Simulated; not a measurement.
## LiC$_{18}$: nudged elastic band (part 3 of 3)

LiC$_{18}$ (slab, 19 atoms in the cell); DFT PBE, scalar-relativistic, plane waves, PAW, spin-polarised; cutoff 420 eV, 2×2×1 k-mesh, Gaussian smearing of 0.05 eV, collinear spins. It belongs to a series of runs on one base structure; here: band between the two ends.

Geometry of the input (Å; fractional positions):
```
7.3980  0.0000  0.0000
-3.6990  6.4069  0.0000
0.0000  0.0000  12.0000
C  -0.0115  -0.0052  0.0846
C  0.2118  0.1064  0.0846
C  -0.0110  0.3275  0.0855
C  0.2112  0.4386  0.0855
C  -0.0115  0.6598  0.0845
C  0.2118  0.7714  0.0846
C  0.3235  -0.0052  0.0846
C  0.5456  0.1058  0.0856
C  0.3228  0.3285  0.0856
C  0.5446  0.4387  0.0855
C  0.3228  0.6604  0.0856
C  0.5446  0.7720  0.0855
C  0.6557  -0.0058  0.0855
C  0.8774  0.1058  0.0856
C  0.6557  0.3276  0.0855
C  0.8774  0.4377  0.0856
C  0.6547  0.6604  0.0855
C  0.8768  0.7714  0.0845
Li 1.0996  0.8828  0.2235
```

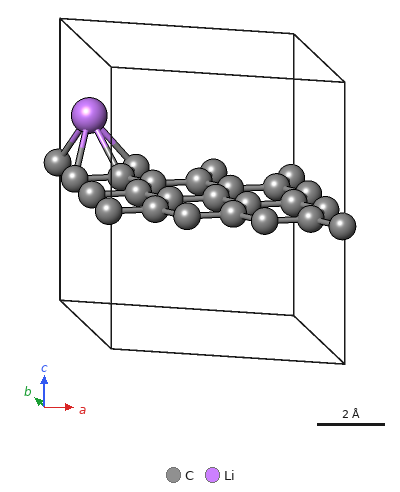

**Figure 1.** The structure as given in the input (ball-and-stick view of the cell of the calculation, with the vacuum cut short, seen slightly off an axis). An atom can appear more than once, as a periodic image.

Output, continued:
```
  atom  12  C     -0.00823789     0.02747127    -0.00467864
  atom  13  C     -0.01004353    -0.03097491     0.00342496
  atom  14  C      0.00002619     0.01886735     0.02108227
  atom  15  C     -0.00337563     0.01028419     0.00720013
  atom  16  C      0.00375176    -0.01233866    -0.00607982
  atom  17  C      0.00000041    -0.02544123     0.01648716
  atom  18  C      0.00848942     0.02738923    -0.00418006
  atom  19  Li    -0.00184496     0.03185062     0.00339958
  max |Σ_I F_I| component: 3.65e-5 eV/Å
--- Band table (eV; the first three rows and the last of 8) ---
  k-point 0 ↑: bands = ["-49.0430", "-19.4962", "-17.0699", "-16.9384", "-16.9156", "-16.8397", "-16.8260", "-16.7937", "-12.5738", "-12.5559", "-12.5343", "-12.5223", "-10.5176", "-10.5028", "-9.6048", "-9.5989", "-9.5897", "-9.5537", "-9.5474", "-9.5336", "-7.7777", "-5.7510", "-5.7492", "-5.7281", "-5.6775", "-5.6641", "-5.6629", "-5.0507", "-4.8857", "-4.7739", "-4.6343", "-4.5914", "-4.5375", "-2.9522", "-2.9396", "-0.1831", "-0.1437", "-0.0448", "-0.0154", "1.0650", "3.1890", "3.6690", "3.7437", "3.8376", "4.3084", "4.6256", "4.7686", "4.8421", "4.9910", "4.9915", "5.0401", "5.4792", "5.4990", "5.7383", "6.6643", "6.7754", "6.8083"]
  k-point 1 ↑: bands = ["-49.0430", "-18.9120", "-18.7678", "-17.5512", "-17.5176", "-15.0851", "-15.0538", "-15.0491", "-15.0009", "-14.2220", "-13.1900", "-11.4083", "-11.3841", "-11.3238", "-11.2940", "-8.0335", "-8.0226", "-7.9467", "-7.9458", "-7.6943", "-7.6925", "-7.1295", "-6.8668", "-6.3532", "-6.3489", "-6.3280", "-5.4715", "-5.4233", "-5.2789", "-5.2088", "-4.1199", "-4.0593", "-2.8780", "-2.8350", "-2.7644", "-2.6363", "-2.3755", "1.2919", "1.6241", "2.1971", "2.2369", "2.4908", "2.5805", "2.5875", "3.6575", "3.9406", "4.2836", "4.4933", "4.5261", "4.7061", "5.8882", "5.9625", "6.2120", "6.2753", "6.3493", "6.4754", "6.5166"]
  k-point 2 ↑: bands = ["-49.0430", "-18.9115", "-18.7687", "-17.5465", "-17.5215", "-15.0993", "-15.0583", "-15.0254", "-15.0078", "-14.2206", "-13.1913", "-11.4003", "-11.3931", "-11.3090", "-11.3040", "-8.0399", "-8.0278", "-7.9478", "-7.9419", "-7.6926", "-7.6881", "-7.1323", "-6.8583", "-6.3503", "-6.3420", "-6.3387", "-5.4590", "-5.4510", "-5.2868", "-5.2116", "-4.1097", "-4.0515", "-2.8819", "-2.8554", "-2.7060", "-2.6608", "-2.3688", "1.3543", "1.4424", "2.1938", "2.3960", "2.5095", "2.5487", "2.5706", "3.6647", "3.9365", "4.2754", "4.4887", "4.5265", "4.7059", "5.8994", "5.9679", "6.2428", "6.2981", "6.3224", "6.3549", "6.5087"]
  k-point 3 ↓: bands = ["-49.0430", "-18.9115", "-18.7687", "-17.5465", "-17.5215", "-15.0993", "-15.0582", "-15.0255", "-15.0078", "-14.2206", "-13.1913", "-11.4003", "-11.3932", "-11.3089", "-11.3041", "-8.0400", "-8.0276", "-7.9479", "-7.9418", "-7.6926", "-7.6881", "-7.1323", "-6.8583", "-6.3503", "-6.3420", "-6.3388", "-5.4589", "-5.4511", "-5.2868", "-5.2116", "-4.1097", "-4.0515", "-2.8822", "-2.8551", "-2.7060", "-2.6608", "-2.3687", "1.3543", "1.4422", "2.1938", "2.3960", "2.5098", "2.5486", "2.5705", "3.6648", "3.9365", "4.2753", "4.4886", "4.5265", "4.7059", "5.8994", "5.9680", "6.2427", "6.2987", "6.3222", "6.3542", "6.5087"]
this run last wrote the band of iteration 12 to [file]
--- NEB band (7 images, 12 band iterations, 590 SCF iterations) ---
  forward barrier  = 0.360225 eV
  backward barrier = 0.360225 eV
  lagrangian_above_aufbau_ev (what the smearing adds, to first order; not taken off the barriers): saddle image -0.000000 eV, end points -0.000000 and -0.000000 eV
  climbing image's point = of a kind that is not told: the force calls were inconclusive, a negative curvature could not be distinguished from the path's own, the only one lies far off the path, or fixed occupations may fill a level only in part (lowest curvatures found: -0.88 and 0.16 eV/Å²)
  energies are F+E_penalty+E_count in eV, relative to image 0
  image     s (Å)  Δ vs image 0  max|band force component| (eV/Å)     M (μB)  M_abs (μB)
      0    0.0000      0.000000                                 —    +0.0000      0.0000
      1    0.4208      0.111918                          3.736e-2    +0.0000      0.0000
      2    0.8337      0.286874                          4.205e-2    +0.0000      0.0000
  *   3    1.2440      0.360225                          4.107e-2    +0.0000      0.0000
      4    1.6536      0.288595                          4.169e-2    +0.0000      0.0000
      5    2.0663      0.114217                          3.671e-2    +0.0000      0.0000
      6    2.4870     -0.000000                                 —    +0.0000      0.0000
  climbing-image geometry (image 3):
  cell:  # Å, volume = 568.7750 Å³
    - [7.398, 0.0, 0.0]
    - [-3.699, 6.406856, 0.0]
    - [0.0, 0.0, 12.0]
  atoms:
    - { symbol: C, position: [-0.010614901488045284, -0.004138372376282231, 0.08504579626941862] }
    - { symbol: C, position: [0.21166320181268372, 0.10728827557532662, 0.08443052685128521] }
    - { symbol: C, position: [-0.010302851369389882, 0.32891034707349176, 0.08481054392880927] }
    - { symbol: C, position: [0.2117352428914542, 0.4396607844848037, 0.08531343807143218] }
    - { symbol: C, position: [-0.011015774702150427, 0.6619036649421505, 0.08366069015405216] }
    - { symbol: C, position: [0.21160466944461506, 0.7727142968896925, 0.07796036756567618] }
    - { symbol: C, position: [0.3234805271645382, -0.0035308497556046778, 0.0805322545008253] }
    - { symbol: C, position: [0.5461134561856107, 0.1072891542472855, 0.08442909364997114] }
    - { symbol: C, position: [0.32328080624996336, 0.3293567925855581, 0.08553407325315932] }
    - { symbol: C, position: [0.5453490914325496, 0.44021419466458855, 0.08500253756372173] }
    - { symbol: C, position: [0.3234078713551125, 0.6619024890446292, 0.08366207830213634] }
    - { symbol: C, position: [0.5458301348972826, 0.7735302034879785, 0.08521380732143877] }
    - { symbol: C, position: [0.6569592559414603, -0.004139116358054902, 0.08504656979698984] }
    - { symbol: C, position: [0.8787192497366771, 0.1069557746814202, 0.08522401987594243] }
    - { symbol: C, position: [0.6565607176086832, 0.32935641022895423, 0.0855318279593699] }
    - { symbol: C, position: [0.8784104867112774, 0.4396599059783793, 0.08531188497921967] }
    - { symbol: C, position: [0.6563700037781091, 0.6622567384370249, 0.08563004472259061] }
    - { symbol: C, position: [0.878183817815503, 0.7735298694340107, 0.0852123011432904] }
    - { symbol: Li, position: [1.2529131395340651, 0.8559480467346476, 0.23994753409067082] }
```

The last band as extended XYZ (Å, eV, eV/Å):
```
19
Lattice="7.3980 0.0000 0.0000 -3.6990 6.4069 0.0000 0.0000 0.0000 12.0000" Properties=species:S:1:pos:R:3:forces:R:3 image=0 energy=-4721.41127
C    -0.0659   -0.0335    1.0146   -0.0011   0.0014   0.0001
C     1.1732    0.6819    1.0155   -0.0009   0.0001  -0.0013
C    -1.2928    2.0985    1.0261    0.0008   0.0003   0.0017
C    -0.0599    2.8104    1.0264    0.0025   0.0016  -0.0007
C    -2.5258    4.2271    1.0145    0.0011  -0.0018   0.0007
C    -1.2867    4.9425    1.0154   -0.0004  -0.0014  -0.0015
C     2.4123   -0.0335    1.0156    0.0000  -0.0001   0.0000
C     3.6446    0.6780    1.0274   -0.0010  -0.0005  -0.0005
C     1.1732    2.1048    1.0273   -0.0006  -0.0001  -0.0008
C     2.4062    2.8104    1.0260   -0.0008   0.0003   0.0011
C    -0.0544    4.2310    1.0273   -0.0002  -0.0006  -0.0009
C     1.1732    4.9461    1.0260   -0.0002  -0.0006   0.0013
C     4.8722   -0.0372    1.0262    0.0003   0.0021  -0.0001
C     6.0997    0.6779    1.0268   -0.0009  -0.0006  -0.0008
C     3.6391    2.0986    1.0261    0.0014  -0.0009   0.0001
C     4.8722    2.8042    1.0267   -0.0012  -0.0004  -0.0007
C     2.4008    4.2310    1.0263   -0.0008  -0.0008  -0.0001
C     3.6330    4.9425    1.0139   -0.0016  -0.0006   0.0029
Li    4.8695    5.6560    2.6820    0.0035   0.0026   0.0007
19
Lattice="7.3980 0.0000 0.0000 -3.6990 6.4069 0.0000 0.0000 0.0000 12.0000" Properties=species:S:1:pos:R:3:forces:R:3 image=2 energy=-4721.12439
C    -0.0643   -0.0273    1.0337    0.0285  -0.0241   0.0237
C     1.1710    0.6859    1.0236    0.0196  -0.0052   0.0115
C    -1.2936    2.1060    1.0184    0.0247   0.0016   0.0157
C    -0.0600    2.8160    1.0202    0.0082  -0.0065  -0.0113
C    -2.5274    4.2392    1.0121    0.0184  -0.0031  -0.0060
C    -1.2873    4.9492    0.9440    0.0141   0.0128  -0.0257
C     2.4104   -0.0243    0.9709    0.0101  -0.0196  -0.0370
C     3.6446    0.6868    1.0065    0.0305   0.0080  -0.0059
C     1.1730    2.1095    1.0283    0.0184   0.0063   0.0149
C     2.4052    2.8191    1.0210    0.0285  -0.0053   0.0294
C    -0.0534    4.2383    0.9960    0.0239  -0.0169  -0.0216
C     1.1755    4.9546    1.0155    0.0157   0.0244  -0.0150
C     4.8739   -0.0282    1.0148    0.0105  -0.0310  -0.0068
C     6.1033    0.6842    1.0262    0.0100   0.0140   0.0253
C     3.6386    2.1085    1.0242    0.0048   0.0015   0.0010
C     4.8718    2.8146    1.0251    0.0223  -0.0125  -0.0002
C     2.4044    4.2414    1.0299    0.0078  -0.0241   0.0191
C     3.6349    4.9539    1.0348    0.0287   0.0167   0.0139
Li    5.6851    5.5095    2.8451   -0.3247   0.0629  -0.0251
19
Lattice="7.3980 0.0000 0.0000 -3.6990 6.4069 0.0000 0.0000 0.0000 12.0000" Properties=species:S:1:pos:R:3:forces:R:3 image=3 energy=-4721.05104
C    -0.0632   -0.0265    1.0206    0.0103  -0.0308   0.0040
C     1.1690    0.6874    1.0132   -0.0065   0.0039   0.0042
C    -1.2929    2.1073    1.0177    0.0002   0.0052   0.0166
C    -0.0599    2.8168    1.0238   -0.0038  -0.0124  -0.0063
C    -2.5299    4.2407    1.0039   -0.0044  -0.0092  -0.0122
C    -1.2928    4.9507    0.9355   -0.0001   0.0227  -0.0310
C     2.4062   -0.0226    0.9664    0.0001  -0.0260  -0.0411
C     3.6433    0.6874    1.0131    0.0067   0.0041   0.0038
C     1.1733    2.1101    1.0264    0.0036   0.0104   0.0072
C     2.4061    2.8204    1.0200    0.0002  -0.0058   0.0309
C    -0.0558    4.2407    1.0039    0.0048  -0.0093  -0.0127
C     1.1768    4.9559    1.0226   -0.0082   0.0275  -0.0047
C     4.8755   -0.0265    1.0206   -0.0100  -0.0310   0.0034
C     6.1051    0.6853    1.0227    0.0000   0.0189   0.0211
C     3.6389    2.1101    1.0264   -0.0034   0.0103   0.0072
C     4.8722    2.8168    1.0237    0.0038  -0.0123  -0.0061
C     2.4061    4.2430    1.0276    0.0000  -0.0254   0.0165
C     3.6355    4.9559    1.0225    0.0085   0.0274  -0.0042
Li    6.1029    5.4839    2.8794   -0.0018   0.0319   0.0034
19
Lattice="7.3980 0.0000 0.0000 -3.6990 6.4069 0.0000 0.0000 0.0000 12.0000" Properties=species:S:1:pos:R:3:forces:R:3 image=4 energy=-4721.12267
C    -0.0616   -0.0282    1.0147   -0.0101  -0.0309  -0.0065
C     1.1677    0.6868    1.0064   -0.0304   0.0080  -0.0055
C    -1.2920    2.1060    1.0184   -0.0242   0.0016   0.0158
C    -0.0595    2.8147    1.0252   -0.0224  -0.0125  -0.0003
C    -2.5322    4.2383    0.9959   -0.0236  -0.0168  -0.0211
C    -1.2983    4.9492    0.9437   -0.0142   0.0129  -0.0256
C     2.4020   -0.0243    0.9706   -0.0099  -0.0196  -0.0369
C     3.6414    0.6859    1.0235   -0.0195  -0.0051   0.0112
C     1.1737    2.1085    1.0243   -0.0046   0.0016   0.0010
C     2.4071    2.8191    1.0210   -0.0282  -0.0052   0.0293
C    -0.0582    4.2392    1.0122   -0.0180  -0.0031  -0.0063
C     1.1775    4.9539    1.0348   -0.0286   0.0170   0.0133
C     4.8767   -0.0273    1.0336   -0.0282  -0.0242   0.0230
C     6.1070    0.6842    1.0262   -0.0100   0.0142   0.0250
C     3.6393    2.1095    1.0283   -0.0182   0.0063   0.0148
C     4.8724    2.8160    1.0202   -0.0082  -0.0065  -0.0111
C     2.4079    4.2414    1.0299   -0.0077  -0.0241   0.0189
C     3.6369    4.9546    1.0155   -0.0155   0.0244  -0.0148
Li    6.5199    5.5094    2.8458    0.3216   0.0621  -0.0242
19
Lattice="7.3980 0.0000 0.0000 -3.6990 6.4069 0.0000 0.0000 0.0000 12.0000" Properties=species:S:1:pos:R:3:forces:R:3 image=6 energy=-4721.41127
C    -0.0598   -0.0372    1.0262    0.0002   0.0021  -0.0002
C     1.1677    0.6779    1.0268   -0.0009  -0.0006  -0.0008
C    -1.2929    2.0986    1.0261    0.0014  -0.0009   0.0000
C    -0.0598    2.8042    1.0267   -0.0011  -0.0004  -0.0008
C    -2.5312    4.2310    1.0263   -0.0008  -0.0008  -0.0002
C    -1.2990    4.9425    1.0139   -0.0015  -0.0006   0.0029
C     2.4001   -0.0335    1.0146   -0.0011   0.0014   0.0000
C     3.6392    0.6819    1.0155   -0.0010   0.0001  -0.0013
C     1.1732    2.0985    1.0261    0.0008   0.0003   0.0017
C     2.4061    2.8104    1.0264    0.0025   0.0016  -0.0007
C    -0.0598    4.2271    1.0145    0.0012  -0.0018   0.0007
C     1.1793    4.9425    1.0154   -0.0004  -0.0014  -0.0016
C     4.8783   -0.0335    1.0156    0.0000  -0.0001  -0.0001
C     6.1106    0.6780    1.0274   -0.0010  -0.0005  -0.0006
C     3.6392    2.1048    1.0273   -0.0007  -0.0001  -0.0009
C     4.8722    2.8104    1.0260   -0.0008   0.0003   0.0011
C     2.4116    4.2310    1.0273   -0.0003  -0.0006  -0.0009
C     3.6392    4.9461    1.0260   -0.0003  -0.0006   0.0013
Li    7.3355    5.6560    2.6820    0.0035   0.0026   0.0006
```

Results in brief:

| quantity | value |
| --- | --- |
| outcome | converged |
| highest image above the start | 0.360 eV |
| highest image above the end | 0.360 eV |
| electrons treated | 75 |
| wall time | 4.5 min (CPU time 8 min) |
| peak memory | 1.9 GiB |

Remarks:

The program warns: spin is on but no starting moments are given.

Hardware used: 2 threads of AMD EPYC 7B13 (Zen 3). The host was shared, and the program was a development build.
